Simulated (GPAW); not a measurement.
# What passes: one Mg atom in a B chain

The transmission of one Mg atom in a B chain, at zero bias (PBE in GPAW, DZP basis). The grey steps count the channels that the perfect lead has open at each energy, the most that could pass. The atoms stand where they were built, without relaxation. Both spins are treated alike.

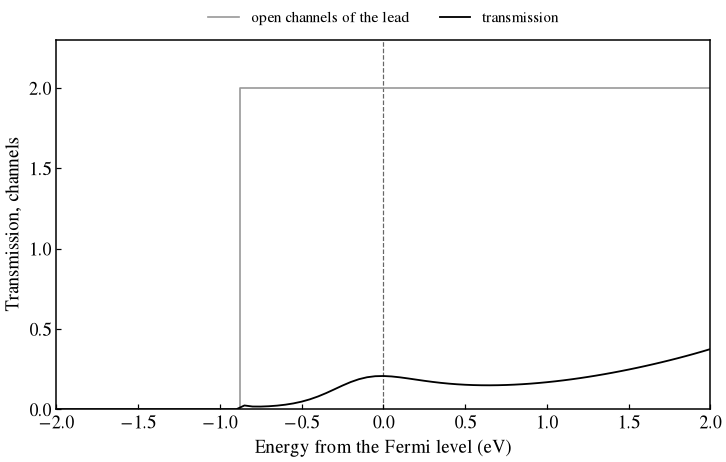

At the Fermi level the lead offers two channels for each spin, of which 0.207 gets through. That makes a conductance of 0.207 G₀ (G₀ = 2e²/h). Within this window the smallest share passes near −0.8 eV: 0.017 of two channels. The leads are straight, evenly spaced chains, which a free chain of such atoms needn't be.

Unless a measurement is named, the values are calculated.

Cost of the run (GPAW, transmission, PBE, LCAO, MgB12, 13 atoms, k-mesh 1×1×4, basis dzp, transverse mesh 1×1): 28 s of wall time on 1 thread of Arm Neoverse V2, shared host.
